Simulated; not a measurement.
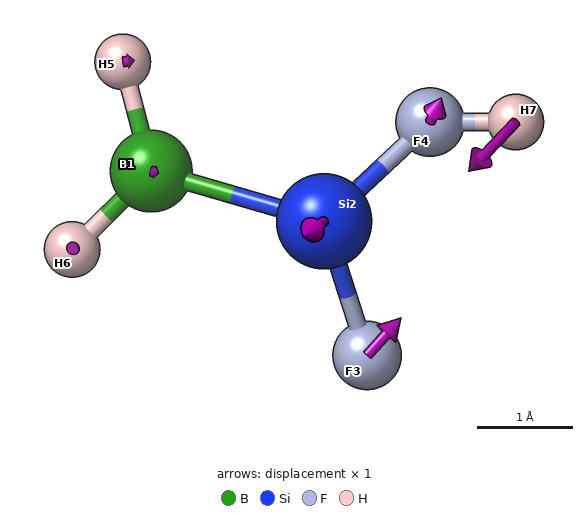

A relaxation of BSiH$_{3}$F$_{2}$. The starting structure is drawn; purple arrows show the displacements, at their true length. The two geometries are superimposed by the best rigid fit.

Style: ball-and-stick. Shown face on.

Method: RKS PBE-D4/def2-SVP. Set-up: force threshold 0.03 eV/Å; at most 250 steps.

Question: Which element moves most?

Answer: Hydrogen: up to 0.84 Å, against 0.55 Å for fluorine.

Question: What happened in the run?

Answer: After 21 accepted moves (24 points after the start) the energy has fallen by 218.9 kJ/mol. Largest force component: 9.2 eV/Å at the start, 0.014 eV/Å at the end. The line search rejected the trial steps at points 6, 8, 22 of the run, counted from 0. The atom that moves furthest after the best rigid fit is H7 (0.84 Å). By element the largest moves are H 0.84 Å, F 0.55 Å, Si 0.53 Å, B 0.10 Å. Among the contacts that change: Si2–F4 1.594 → 2.203 Å, Si2–F3 1.594 → 1.728 Å, F4–H7 0.910 → 0.968 Å, B1–H5 1.194 → 1.221 Å. Bonds break, among them: Si2–F4 (1.59 → 2.20 Å). Bond angles that change, for instance: B1–Si2–F3 111.5° → 104.6°, Si2–B1–H6 120.9° → 118.9°. Among other motions, groups turn about B1–Si2 by about 40°.

Timing: the run behind this (7 atoms in its input) took 10 s on 2 threads of AMD EPYC 9R45. Launch command: `dft run in.yaml --threads 2 --pin off --events-out ev --progress --plain --max-ram 4352MiB`. The host was shared, and the program was a development build.
